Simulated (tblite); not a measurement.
# Geometry relaxation of C7H12FN (part 1 of 2)

The run: geometry relaxation of C7H12FN, SMILES CCC1=C(F)N(C)CC1. Method and program: GFN2-xTB geometry optimisation, gas phase (tblite 0.8.0).

It belongs to a series of runs on one base structure; here: H on C replaced by C2H5.

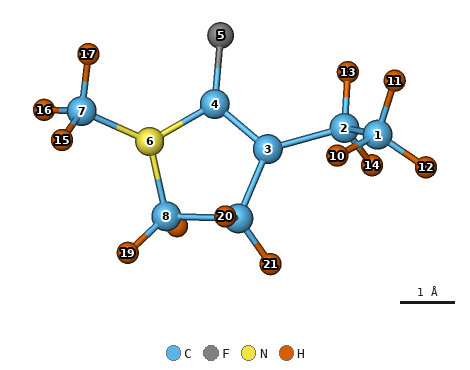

*The starting structure (ball-and-stick view, seen at a tilt; atoms are numbered from 1 in the order of the input).*

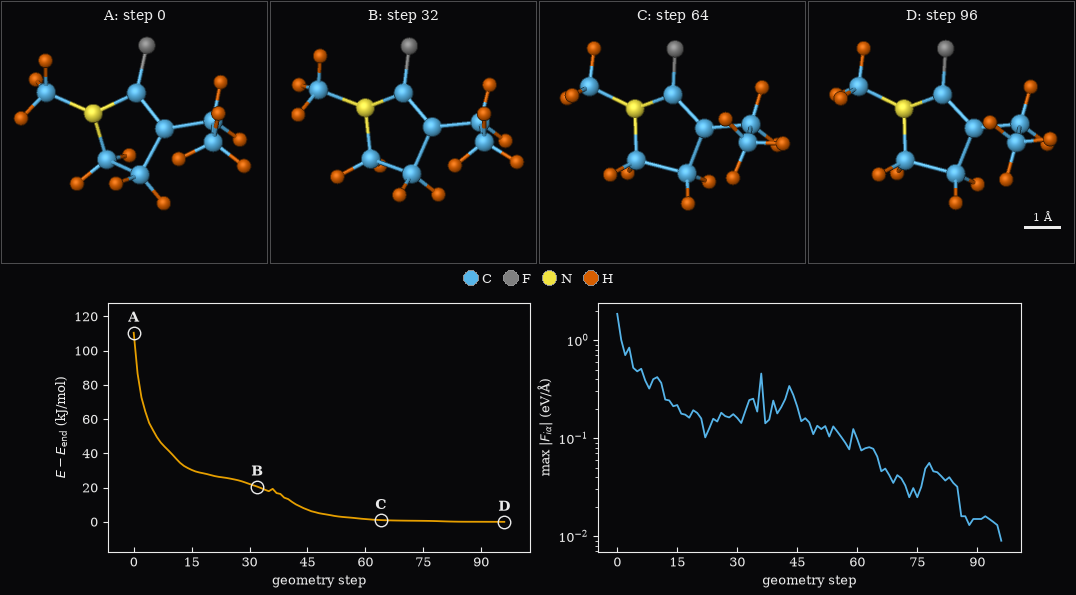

*Frames of the relaxation (ball-and-stick view, seen at a tilt) above the curves, on which the letters mark them (steps are counted from 0).*

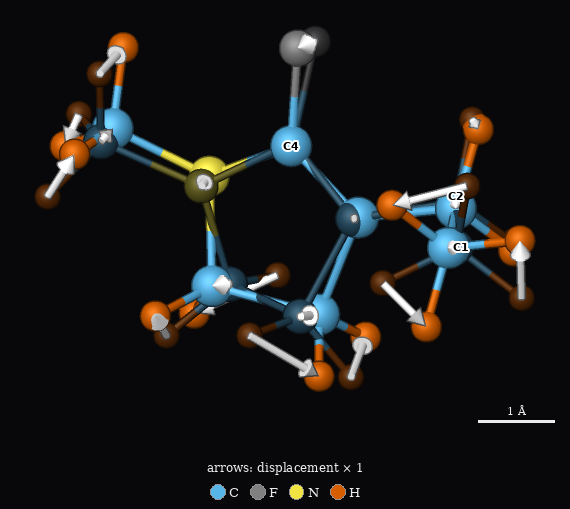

*Start (faint) and end (solid) with the displacements as white arrows, at true length (ball-and-stick view, seen at a tilt). The two geometries are laid on each other by the best rigid fit.*

The atom that moves furthest after the best rigid fit is H18 (1.23 Å). Largest moves by element: H 1.23 Å, C 0.50 Å, F 0.38 Å, N 0.32 Å. Distances before and after: C4–N6 1.434 → 1.389 Å, C7–H17 1.126 → 1.088 Å, C4–F5 1.376 → 1.342 Å, C1–H11 1.119 → 1.087 Å. Among the angles that change: C7–N6–C8 127.7° → 117.4°, C3–C4–N6 106.8° → 115.6°, F5–C4–N6 126.1° → 117.5°. The energy falls by 110.5 kJ/mol in 96 geometry steps. The largest force component goes from 1.9 to 0.009 eV/Å. (Atoms are counted from 1 in the order of the input.)

The input that produced these results follows, with the program's output.

### Input
```
{"job": {"kind": "relax", "xc": "GFN2-xTB", "basis": "xTB"}, "charge": 0, "multiplicity": 1}
C     -2.835100     0.203000    -0.246500
C     -1.940900    -0.514300     0.741200
C     -0.534600    -0.341000     0.252400
C      0.393200     0.286000     0.976900
F      0.245600     0.807000     2.241800
N      1.600100     0.277900     0.203300
C      2.679700     1.256200     0.244400
C      1.510800    -0.917600    -0.628900
C      0.044800    -0.767500    -1.054900
H     -2.210100     0.595400    -1.059000
H     -3.337500     1.056600     0.274400
H     -3.619600    -0.506700    -0.551300
H     -2.040100    -0.077600     1.762400
H     -2.210600    -1.590900     0.740800
H      2.899900     1.599700    -0.793000
H      3.551300     0.849400     0.795500
H      2.363200     2.179900     0.805500
H      1.579800    -1.848800    -0.000800
H      2.191500    -0.902600    -1.481500
H      0.037000     0.073700    -1.793400
H     -0.377300    -1.701000    -1.429900
```

The first line tells a small driver script what to run in tblite; the rest is the geometry in Å.

Command:
```bash
OMP_NUM_THREADS=1 python <driver script> task.json out
```

### Output
```
step      E/eV     max force
  0    -781.48773    2.152
  1    -781.73535    1.180
  2    -781.87929    0.916
  3    -781.96444    0.879
  4    -782.03417    0.673
  5    -782.07756    0.594
  6    -782.11928    0.630
  7    -782.15232    0.523
  8    -782.17764    0.389
  9    -782.20068    0.403
 10    -782.22505    0.434
 11    -782.25080    0.418
 12    -782.27516    0.312
 13    -782.29379    0.256
 14    -782.30699    0.255
 15    -782.31826    0.256
 16    -782.32750    0.222
 17    -782.33382    0.204
 18    -782.33863    0.188
 19    -782.34379    0.196
 20    -782.34989    0.189
 21    -782.35579    0.175
 22    -782.36022    0.123
 23    -782.36340    0.140
 24    -782.36675    0.164
 25    -782.37103    0.157
 26    -782.37573    0.191
 27    -782.38089    0.182
 28    -782.38737    0.193
 29    -782.39530    0.229
 30    -782.40367    0.203
 31    -782.41156    0.164
 32    -782.41942    0.189
 33    -782.42852    0.246
 34    -782.43861    0.256
 35    -782.44725    0.219
 36    -782.43303    0.537
 37    -782.45856    0.176
 38    -782.46387    0.201
 39    -782.48652    0.261
 40    -782.49490    0.256
 41    -782.51200    0.296
 42    -782.52696    0.295
 43    -782.53833    0.376
 44    -782.54977    0.280
 45    -782.55902    0.219
 46    -782.56838    0.177
 47    -782.57421    0.170
 48    -782.58051    0.162
 49    -782.58464    0.124
 50    -782.58846    0.147
 51    -782.59255    0.133
 52    -782.59696    0.141
 53    -782.60034    0.117
 54    -782.60294    0.132
 55    -782.60502    0.120
 56    -782.60689    0.104
 57    -782.60905    0.093
 58    -782.61158    0.103
 59    -782.61401    0.128
 60    -782.61590    0.109
 61    -782.61774    0.089
 62    -782.61979    0.091
 63    -782.62103    0.083
 64    -782.62221    0.085
 65    -782.62303    0.069
 66    -782.62374    0.051
 67    -782.62435    0.056
 68    -782.62483    0.048
 69    -782.62519    0.036
 70    -782.62552    0.043
 71    -782.62579    0.039
 72    -782.62602    0.033
 73    -782.62623    0.029
 74    -782.62647    0.035
 75    -782.62672    0.032
 76    -782.62701    0.045
 77    -782.62739    0.061
 78    -782.62794    0.066
 79    -782.62869    0.056
 80    -782.62951    0.055
 81    -782.63026    0.057
 82    -782.63088    0.052
 83    -782.63140    0.047
 84    -782.63179    0.041
 85    -782.63203    0.036
 86    -782.63215    0.019
 87    -782.63221    0.017
 88    -782.63225    0.013
 89    -782.63230    0.019
 90    -782.63237    0.019
 91    -782.63246    0.020
 92    -782.63253    0.017
 93    -782.63260    0.016
 94    -782.63266    0.015
 95    -782.63270    0.014
 96    -782.63272    0.010
```

### Trajectory as extended XYZ (Å, eV, eV/Å), 11 of the 97 frames kept, from step=0 to step=96
```
21
Properties=species:S:1:pos:R:3:forces:R:3 step=0 energy=-781.48773
C    -2.8351    0.2030   -0.2465   -1.1550   0.7090   0.3860
C    -1.9409   -0.5143    0.7412    0.4210  -0.5070   0.1970
C    -0.5346   -0.3410    0.2524   -1.0670   0.2150   1.8570
C     0.3932    0.2860    0.9769    1.1810   0.0440  -1.0060
F     0.2456    0.8070    2.2418    0.5860  -0.2870  -1.4150
N     1.6001    0.2779    0.2033    0.3160   0.8080   1.8210
C     2.6797    1.2562    0.2444   -0.5760   0.1860   0.4150
C     1.5108   -0.9176   -0.6289   -0.5540   0.2880   0.1370
C     0.0448   -0.7675   -1.0549    0.4550  -0.1780  -0.5850
H    -2.2101    0.5954   -1.0590   -0.7760  -0.2320   0.0570
H    -3.3375    1.0566    0.2744    0.3400  -0.5570  -0.6730
H    -3.6196   -0.5067   -0.5513    0.3010   0.6520  -0.4400
H    -2.0401   -0.0776    1.7624    0.1480  -0.5690  -0.6750
H    -2.2106   -1.5909    0.7408    0.2100   0.4660   0.3260
H     2.8999    1.5997   -0.7930    0.2100  -0.4480   0.6820
H     3.5513    0.8494    0.7955   -0.0640   0.2300  -0.5980
H     2.3632    2.1799    0.8055    0.0000  -0.9760  -0.4350
H     1.5798   -1.8488   -0.0008    0.4450   0.6130  -0.4780
H     2.1915   -0.9026   -1.4815    0.1350  -0.0470   0.3560
H     0.0370    0.0737   -1.7934   -0.4720  -0.7340   0.2540
H    -0.3773   -1.7010   -1.4299   -0.0840   0.3260  -0.1810
21
Properties=species:S:1:pos:R:3:forces:R:3 step=10 energy=-782.22505
C    -2.9179    0.2163   -0.2463    0.1710  -0.1110   0.0770
C    -1.9624   -0.5180    0.7256    0.1090   0.1390  -0.1370
C    -0.5391   -0.3176    0.3099    0.1090  -0.1140  -0.2480
C     0.4546    0.3010    0.9555   -0.1010  -0.0160  -0.0370
F     0.3909    0.9455    2.1355   -0.0660   0.0080  -0.0880
N     1.7080    0.1631    0.3923    0.0670  -0.2740  -0.0910
C     2.6823    1.2217    0.2923   -0.0250  -0.1340  -0.0210
C     1.5354   -0.8798   -0.6292   -0.0160   0.1670   0.0330
C     0.0528   -0.7770   -1.0348   -0.0680   0.0090   0.3420
H    -2.3551    0.5923   -1.0989   -0.0750  -0.0170   0.0340
H    -3.3811    1.0638    0.2429   -0.0710   0.0820   0.0500
H    -3.7014   -0.4310   -0.6318    0.0210  -0.0510   0.1200
H    -2.0582   -0.1453    1.7480   -0.1320   0.0900  -0.0870
H    -2.1958   -1.5895    0.7665    0.0590   0.1150  -0.1820
H     2.8770    1.5041   -0.7484   -0.0960  -0.0200   0.0280
H     3.6297    0.9062    0.7438   -0.0360   0.0050  -0.0260
H     2.3145    2.0912    0.8289    0.0050   0.0790   0.0620
H     1.6956   -1.8335   -0.0902    0.0200   0.1080  -0.4200
H     2.2574   -0.7798   -1.4480   -0.2040   0.0320   0.1870
H    -0.1387    0.0000   -1.7972    0.2000  -0.2340   0.1560
H    -0.3575   -1.7169   -1.4170    0.1290   0.1370   0.2480
21
Properties=species:S:1:pos:R:3:forces:R:3 step=19 energy=-782.34379
C    -2.9410    0.2407   -0.2509    0.0300  -0.0320  -0.0040
C    -1.9565   -0.4697    0.6931    0.0920   0.0260  -0.0200
C    -0.5263   -0.2763    0.3132    0.0290   0.0170  -0.1210
C     0.4730    0.3028    0.9764   -0.0270  -0.0560   0.0400
F     0.3860    1.0177    2.1106   -0.0040  -0.0520   0.0310
N     1.7515    0.0772    0.4795   -0.0790  -0.0430  -0.1160
C     2.6709    1.1845    0.3211    0.0060  -0.0590  -0.0200
C     1.5636   -0.8688   -0.6284   -0.0690  -0.0320  -0.0510
C     0.0682   -0.8040   -0.9821    0.0440  -0.0080   0.0240
H    -2.4326    0.6050   -1.1390   -0.0010   0.0090  -0.0080
H    -3.4069    1.0862    0.2469    0.0000   0.0160  -0.0540
H    -3.7170   -0.4476   -0.5705   -0.1020   0.0490   0.0000
H    -2.1035   -0.1174    1.7146    0.0270  -0.0440   0.0110
H    -2.1516   -1.5478    0.6726   -0.0300   0.0560   0.0480
H     2.7921    1.4568   -0.7302   -0.0480   0.0680  -0.0600
H     3.6500    0.9083    0.7145    0.0480  -0.0040   0.0460
H     2.2995    2.0509    0.8649    0.0370  -0.0190   0.0590
H     1.7955   -1.8810   -0.2680    0.1170   0.1410   0.0330
H     2.2237   -0.6409   -1.4690   -0.0650   0.0450   0.0890
H    -0.1234   -0.0822   -1.7898   -0.0260  -0.1930   0.0250
H    -0.3241   -1.7777   -1.2799    0.0230   0.1150   0.0480
21
Properties=species:S:1:pos:R:3:forces:R:3 step=29 energy=-782.39530
C    -2.9660    0.2703   -0.2645    0.0160   0.0260   0.0110
C    -1.9654   -0.4381    0.6640    0.0960  -0.0100   0.0480
C    -0.5307   -0.2586    0.2839    0.0100   0.0050  -0.0730
C     0.4678    0.2890    0.9753   -0.0510  -0.0290   0.0330
F     0.3794    0.9444    2.1440   -0.0570   0.0840  -0.0170
N     1.7501    0.0756    0.4880   -0.1280  -0.0460  -0.0600
C     2.6718    1.1790    0.3440   -0.0290  -0.0190   0.0790
C     1.5883   -0.8304   -0.6474   -0.0870  -0.1290  -0.1410
C     0.0730   -0.8739   -0.9608    0.1580  -0.0400  -0.0560
H    -2.4710    0.5719   -1.1828   -0.0720   0.0090  -0.0600
H    -3.3869    1.1545    0.2079    0.1310   0.0480  -0.0160
H    -3.7998   -0.3809   -0.5173    0.0690  -0.0340  -0.0100
H    -2.0819   -0.0775    1.6853   -0.0920  -0.0550   0.0590
H    -2.1642   -1.5154    0.6512   -0.0530   0.0520   0.0570
H     2.7156    1.5242   -0.6943    0.0270   0.0870   0.0300
H     3.6647    0.8629    0.6622    0.1110  -0.0210  -0.0620
H     2.3570    2.0003    0.9804   -0.0280   0.0800   0.0660
H     1.9630   -1.8161   -0.3443   -0.0640   0.0100  -0.0570
H     2.1841   -0.4893   -1.4978   -0.0560  -0.0160   0.0050
H    -0.1580   -0.2840   -1.8611   -0.0690  -0.1300   0.1760
H    -0.2999   -1.8908   -1.1163    0.1680   0.1290  -0.0140
```

Run time: the GFN2-xTB geometry optimisation behind this (21 atoms in its input) took 0.72 s of wall time on one thread of Arm Neoverse V1, with a peak memory of 0.18 GiB. The host was shared with other jobs.
